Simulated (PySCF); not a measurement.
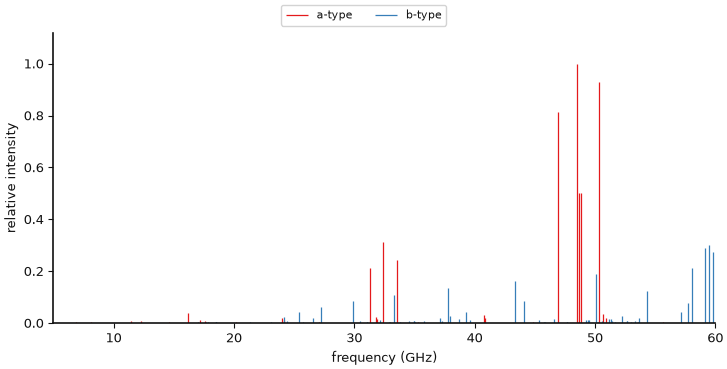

BNH₅F, SMILES [NH3+][BH2-]F. Simulated rotational absorption lines between 5 and 60 GHz at 40 K: rigid rotor with the equilibrium constants and dipole of one optimised conformer (PBE0-D3(BJ)/def2-SVP, PySCF 2.14.0), commonest isotopes; no centrifugal distortion, hyperfine structure, internal rotation or nuclear-spin weights; lines within 1 MHz of each other are summed. Lines of different type are drawn apart.

### What are the rotational constants, and what kind of rotor is it?

Rotational constants A, B, C = 31.73, 8.683, 7.538 GHz; Ray's κ = −0.91, a near-prolate asymmetric top.

### Assign the strongest lines, as J(Ka,Kc).

```tsv
GHz	upper	lower	type	relative intensity
48.50	3(0,3)	2(0,2)	a	1.00
50.35	3(1,2)	2(1,1)	a	0.93
46.92	3(1,3)	2(1,2)	a	0.81
48.83	3(2,1)	2(2,0)	a	0.50
```

Caveats: coarse grid, loose stop and no frequency check, small forces are noise and the end may be a saddle.

Cost: the PBE0-D3(BJ)/def2-SVP geometry optimisation behind this (8 atoms in its input) took 12 s of wall time on one thread of Arm Neoverse V1, with a peak memory of 0.3 GiB. The host was shared with other jobs, which can slow a run.
